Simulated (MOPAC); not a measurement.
# C6H4O5 (SMILES CC(=O)OC1=CC(=O)OC1=O) at PM6-DH+

Wanted: a geometry optimisation of C6H4O5. 

The results are computed with MOPAC 23.2.5.

5 further runs of the same task are left out: 1 that didn't finish, 4 set aside as unsound or not needed.

## Step 1: Starting point

C6H4O5: 15 atoms, total charge 0, spin state singlet. As SMILES, `CC(=O)OC1=CC(=O)OC1=O`. All atoms were displaced at random from a relaxed shape. The run starts from this shape.

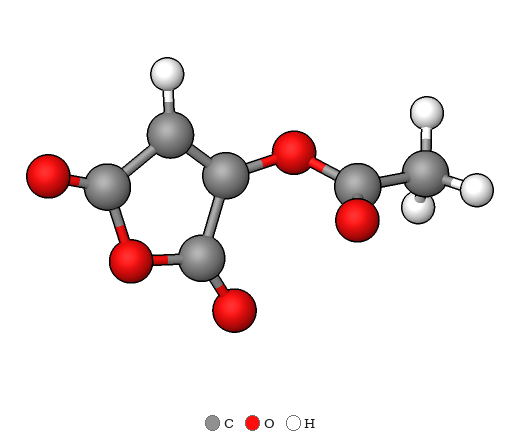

Viewed from a chosen angle; carbon grey, oxygen red, hydrogen white.

## Step 2: A structure relaxation at PM6-DH+

Contents of c6h4o5.mop:

```
PM6-DH+ DISP BONDS CYCLES=300 GNORM=0.02 MULLIK THREADS=1 AUX(PRECISION=6)
C6H4O5, PM6-DH+
CC(=O)OC1=CC(=O)OC1=O
C     -0.784828     0.057111    -2.763658
C     -0.049308    -0.306267    -1.516905
O      0.603739    -1.304444    -1.338875
O     -0.170105     0.676869    -0.572119
C      0.145527     0.343740     0.703089
C      1.007715     0.905620     1.528799
C      0.942045     0.186873     2.814070
O      1.527484     0.327396     3.810262
O      0.007824    -0.857004     2.660908
C     -0.533489    -0.799332     1.414535
O     -1.409276    -1.485434     1.019382
H     -0.552979     1.103376    -3.021515
H     -1.844073    -0.002722    -2.558375
H     -0.529824    -0.610829    -3.560501
H      1.640660     1.762341     1.371102
```

The run is started by

```
mopac c6h4o5.mop
```

c6h4o5.out:

```text
MOPAC v23.2.5
PM6-DH+ CALCULATION RESULTS
[...]
 *  GNORM      - EXIT WHEN GRADIENT NORM DROPS BELOW 0.020
[...]
           Empirical Formula: C6 H4 O5  =    15 atoms
      MOLECULAR POINT GROUP   :   C1
[...]
 CYCLE:     1 TIME:   0.016 TIME LEFT:  2.00D  GRAD.:   161.513 HEAT: -157.9732
[...]
 CYCLE:   130 TIME:   0.008 TIME LEFT:  2.00D  GRAD.:     0.056 HEAT: -167.4182
[...]
     SCF FIELD WAS ACHIEVED
[...]
                              SUM =       -167.41824 KCAL/MOL = FINAL HEAT OF FORMATION
          TOTAL ENERGY            =      -2245.43170 EV
          ELECTRONIC ENERGY       =      -9597.87728 EV
          CORE-CORE REPULSION     =       7352.44558 EV
          COSMO AREA              =        170.07 SQUARE ANGSTROMS
          COSMO VOLUME            =        162.19 CUBIC ANGSTROMS
          GRADIENT NORM           =          0.05630          =       0.01454 PER ATOM
          IONIZATION POTENTIAL    =         11.369444 EV
          HOMO LUMO ENERGIES (EV) =        -11.369 -1.963
          NO. OF FILLED LEVELS    =         29
          MOLECULAR WEIGHT        =        156.0946         POINT GROUP:  C1
[...]
                             CARTESIAN COORDINATES
   1    C       -0.732803880     0.251846860    -2.808213680
   2    C       -0.092589688    -0.403461079    -1.650299838
   3    O        0.415777270    -1.466020271    -1.471750735
   4    O       -0.107226629     0.573319520    -0.591450616
   5    C        0.195520558     0.240418887     0.681212036
   6    C        1.042422342     0.890565640     1.498330428
   7    C        0.968948347     0.284773673     2.851806206
   8    O        1.499361261     0.470718565     3.896360890
   9    O       -0.014383826    -0.783882222     2.768438828
  10    C       -0.538437434    -0.860567841     1.466123130
  11    O       -1.394385953    -1.635247498     1.184451992
  12    H       -0.890604559     1.336250444    -2.658260112
  13    H       -1.726625746    -0.191314818    -3.008404241
[...]
              NET ATOMIC CHARGES AND DIPOLE CONTRIBUTIONS
  ATOM NO.   TYPE          CHARGE      No. of ELECS.   s-Pop       p-Pop
    1          C          -0.583008        4.5830     1.09700     3.48600
    2          C           0.683105        3.3169     1.10115     2.21574
    3          O          -0.409168        6.4092     1.84672     4.56245
    4          O          -0.430148        6.4301     1.83103     4.59912
    5          C           0.221398        3.7786     1.11534     2.66326
    6          C          -0.406083        4.4061     1.13539     3.27069
    7          C           0.648072        3.3519     1.09119     2.26074
    8          O          -0.348256        6.3483     1.84538     4.50288
    9          O          -0.471015        6.4710     1.87142     4.59960
   10          C           0.562465        3.4375     1.11033     2.32720
   11          O          -0.346339        6.3463     1.84645     4.49989
   12          H           0.218824        0.7812     0.78118
[...]
 DIPOLE           X         Y         Z       TOTAL
 POINT-CHG.    -0.297     3.659    -5.938     6.981
 HYBRID        -0.092    -0.232     0.171     0.302
 SUM           -0.389     3.428    -5.767     6.720
[...]
 * JOB ENDED NORMALLY *
[...]
```

It took 0.81 s on 1 thread of AMD EPYC 7R43 (Zen 3), shared host.

Step by step:

```csv
step,energy from the first frame kept (eV),largest force (eV/Å)
0,0.0000,3.3062
6,-0.3480,0.8307
12,-0.3684,0.3461
18,-0.3823,0.1906
24,-0.3926,0.0795
30,-0.3976,0.0605
36,-0.4008,0.0263
42,-0.4023,0.1119
48,-0.4045,0.0265
54,-0.4055,0.0104
60,-0.4056,0.0292
66,-0.4069,0.0271
72,-0.4077,0.0202
78,-0.4079,0.0091
84,-0.4084,0.0630
90,-0.4095,0.0181
96,-0.4096,0.0097
102,-0.4096,0.0011
108,-0.4096,0.0029
114,-0.4096,0.0009
120,-0.4096,0.0011
126,-0.4096,0.0005
129,-0.4096,0.0012
```

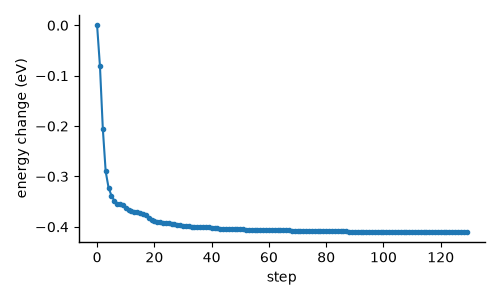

Energy along the run.

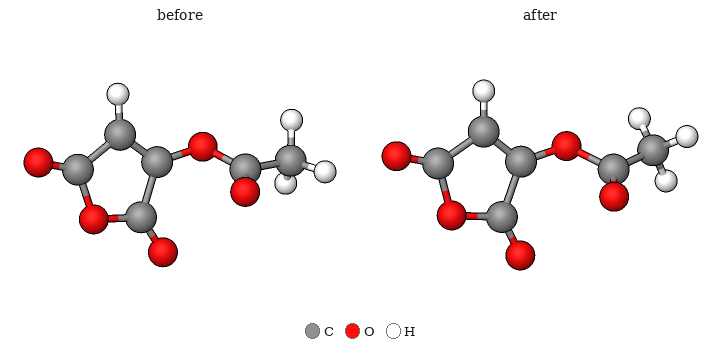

Before and after, at one scale.

After the run. Bond lengths: C1–C2 1.477 Å, C2–O3 1.191 Å, C2–O4 1.441 Å, O4–C5 1.350 Å, C5–C6 1.344 Å, C6–C7 1.485 Å, C7–O8 1.186 Å, C7–O9 1.455 Å, C5–C10 1.538 Å, O9–C10 1.406 Å, C10–O11 1.188 Å, C1–H12 1.106 Å, C1–H13 1.106 Å, C1–H14 1.104 Å, C6–H15 1.081 Å. Some angles: C1–C2–O3 134.3°, C1–C2–O4 105.7°, O3–C2–O4 119.9°, C2–O4–C5 121.6°, O4–C5–C6 126.5°, O4–C5–C10 123.4°, C6–C5–C10 109.7°, C5–C6–C7 109.0°, C6–C7–O8 135.8°, C6–C7–O9 106.3°.

## Step 3: Summary of results

At PM6-DH+:

| quantity | value |
| --- | --- |
| total energy at the end | -82.51809 Eh |
| dipole moment | 6.72 D |
| HOMO energy | -11.37 eV |
| LUMO energy | -1.96 eV |
| HOMO–LUMO gap | 9.41 eV |
| dispersion energy | -7.30 kJ/mol |
| heat of formation | -167.4 kcal/mol |

What this shows: At the final geometry: Bond lengths: C1–C2 1.477 Å, C2–O3 1.191 Å, C2–O4 1.441 Å, O4–C5 1.350 Å, C5–C6 1.344 Å, C6–C7 1.485 Å, C7–O8 1.186 Å, C7–O9 1.455 Å, C5–C10 1.538 Å, O9–C10 1.406 Å, C10–O11 1.188 Å, C1–H12 1.106 Å, C1–H13 1.106 Å, C1–H14 1.104 Å, C6–H15 1.081 Å. Some angles: C1–C2–O3 134.3°, C1–C2–O4 105.7°, O3–C2–O4 119.9°, C2–O4–C5 121.6°, O4–C5–C6 126.5°, O4–C5–C10 123.4°, C6–C5–C10 109.7°, C5–C6–C7 109.0°, C6–C7–O8 135.8°, C6–C7–O9 106.3°. The optimisation took 129 steps and changed the energy by -0.410 eV.
